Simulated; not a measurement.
# GdMg: what the fields show

```xyz
4
Lattice="0.0000 3.8367 0.0000 -3.8367 0.0000 3.8367 3.8367 0.0000 3.8367" Properties=species:S:1:pos:R:3 pbc="T T T"
Gd    0.0384    0.0000    0.0384
Gd    0.0384    0.0000    3.8751
Mg    1.6697    1.9184    1.6697
Mg    1.6697    1.9184    5.5064
```

Space group Amm2; a generated structure, not necessarily the stable one; built by placing these elements on a known structure type; not relaxed (largest force 1.4 eV/Å); spin-polarised.

These are results of DFT PBE, scalar-relativistic, plane waves, PAW, not measurements.

In a PAW calculation such maps are meaningful between the atoms, not at the nuclei.

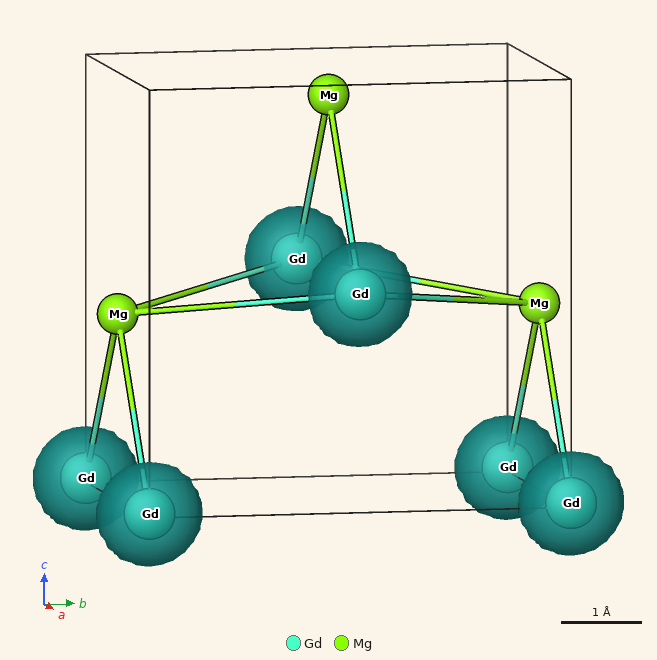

Figure 1. Isosurfaces of the spin density (up minus down) at +1.5 (teal) and −1.5 e/Å³ (pink), seen slightly off an axis. Sticks mark near contacts.

> Which atoms carry the moments, and with what signs?

The spin density sits on Gd: +7.1 μB (×2) in one cell of 4 atoms: parallel moments, as they must be, since the calculation's own cell holds one magnetic site. The cell of the calculation (2 atoms) carries 7.6 μB of net spin moment. Only one sign reaches the isovalue.

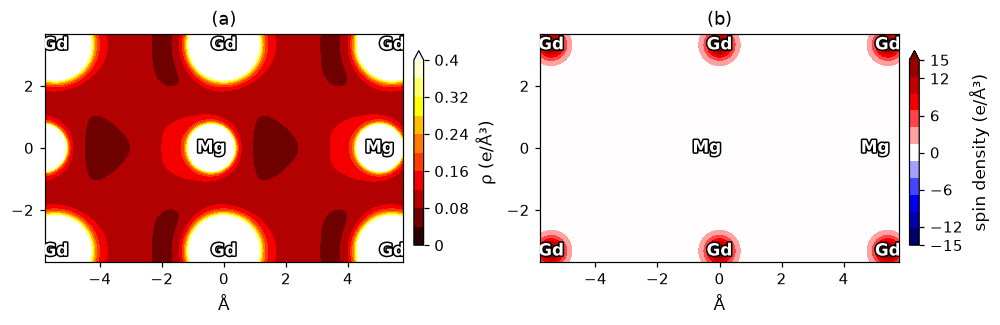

Figure 2. (a) valence charge density (pseudo); (b) spin density (up minus down) on the (11̄0) plane of the conventional cell.

> Read the bonding off the picture.

The plane passes through Gd and Mg nuclei.
Gd–Mg (3.35 Å): ρ is about 0.1 e/Å³ halfway.
Between the atoms the lowest density in this plane is 0.07 e/Å³.

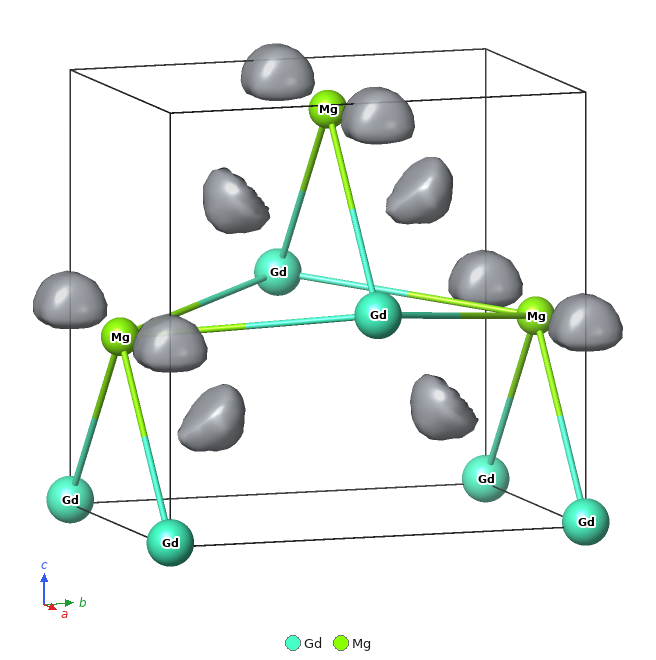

Figure 3. Isosurface of the electron localisation function at 0.7 (grey), seen slightly off an axis. Core shells and regions of very low density are left out. Sticks mark near contacts.

> What do the ELF domains correspond to?

The ELF exceeds this value in six pockets between the atoms, centred on no nucleus (multi-centre or interstitial), counted in one cell of 4 atoms. Any copies at cell faces, edges or corners count once. Along the contacts the grid gives the following. Gd–Mg (3.00 Å): the ELF is about 0.15 at the midpoint (no shared electron pair shows on this line). Gd–Mg (3.35 Å): the ELF is about 0.20 at the midpoint (no shared electron pair shows on this line).

> Does the calculation give a band gap?

It is metallic or semimetallic at this level of theory: no gap opens.

The PBE single point behind this (2 atoms in its input) needed 66 s of wall time on 4 threads of Intel Xeon at 2.5 GHz (Skylake/Cascade Lake), with a peak memory of 0.97 GiB. Command: `dft run input.yaml --threads 4 --pin off --max-ram 10240MiB --backend cpu --events-out ev --progress --plain --runs-dir out`. The host was shared, and the program was a development build.
